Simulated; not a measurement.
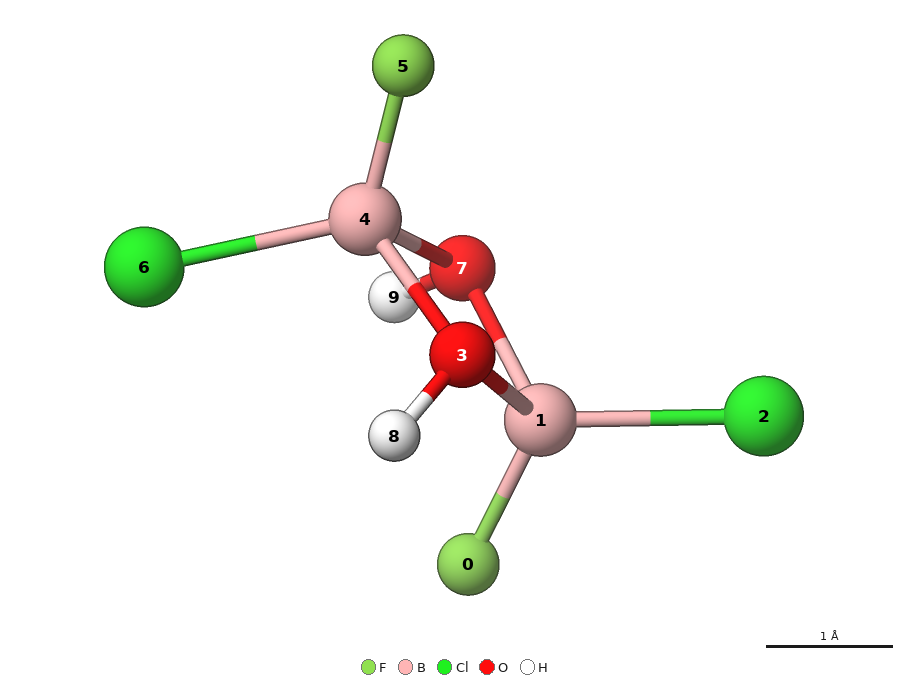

The structure as it stands in the input. Atoms are numbered from 0, in the order of the input.

Input file:

```yaml
crystal:
  periodic: [false, false, false]
  atoms:
    - {symbol: F, position_ang: [-1.938896, -0.265928, -0.266826]}
    - {symbol: B, position_ang: [-0.950112, 0.399458, 0.362575]}
    - {symbol: Cl, position_ang: [-1.452648, 1.656969, 1.521149]}
    - {symbol: O, position_ang: [0.119981, 0.889788, -0.640656]}
    - {symbol: B, position_ang: [1.085272, -0.223939, -0.188344]}
    - {symbol: F, position_ang: [2.229210, 0.266438, 0.280910]}
    - {symbol: Cl, position_ang: [1.228450, -1.547910, -1.412843]}
    - {symbol: O, position_ang: [0.099277, -0.577251, 0.942872]}
    - {symbol: H, position_ang: [-0.152095, 0.849420, -1.564996]}
    - {symbol: H, position_ang: [-0.185240, -1.498346, 0.969161]}
basis:
  gaussian: {orbitals: def2-SVP}
hamiltonian: {xc: {name: BLYP}, dispersion: d3bj}
md: {timestep: 0.5 fs, n_steps: 50, ensemble: nve, temperature: 1500, initial_velocities: maxwell_boltzmann, seed: 436}
```

It was started with:

```sh
dft run in.yaml --threads 4 --pin off --events-out ev --progress --plain --max-ram 11315MiB
```

Output (its end):

```
mean field -35947.45062003 eV, -1321.0444442289 hartree, gradient 7.7e-6 eV, S^2 0.000000; 1 other end points of the search recorded, 0 dependent functions left out
the calculation of the forces begins
reference -35947.45094421 eV, -1321.0444561425 hartree; 40, 40 occupied and 90, 90 virtual orbitals, 1396 factors
md step    50: t =    25.00 fs  T =   483.1 K  F+E_penalty+E_count = -35948.02975596 eV  E_kin = 0.499563 eV  conserved = -35947.53019256 eV  (29 SCF iters, 3 dispersion substeps)
Total energy: -35948.03008014 eV, -1321.0657389953 hartree
Atom 0 at    -1.878491    -0.483222    -0.395992 Å, force    -0.178938     1.267395     0.500696 eV/Å
Atom 1 at    -1.125632     0.388649     0.318809 Å, force     2.873566    -0.614843     1.116832 eV/Å
Atom 2 at    -1.544179     1.735141     1.509188 Å, force    -0.599705    -0.863580    -0.977340 eV/Å
Atom 3 at     0.232182     0.906827    -0.469812 Å, force    -0.764946     1.437284    -1.693769 eV/Å
Atom 4 at     1.222649    -0.204798    -0.131437 Å, force    -0.695606    -0.257249    -0.115713 eV/Å
Atom 5 at     2.515716     0.173921     0.111919 Å, force    -1.393616    -0.040361     0.656751 eV/Å
Atom 6 at     1.103703    -1.475780    -1.422377 Å, force     0.121532    -0.620237    -0.157047 eV/Å
Atom 7 at     0.062225    -0.598345     1.143496 Å, force     0.028847     0.639681    -1.244964 eV/Å
Atom 8 at     0.228510     1.408538    -1.383423 Å, force     0.082047    -1.376447     2.112493 eV/Å
Atom 9 at    -0.281833    -1.529170     1.126190 Å, force     0.526821     0.428357    -0.197939 eV/Å
Dipole moment:    -0.224952     0.119412    -0.243243 e Å
```

The calculation finished and met its thresholds.
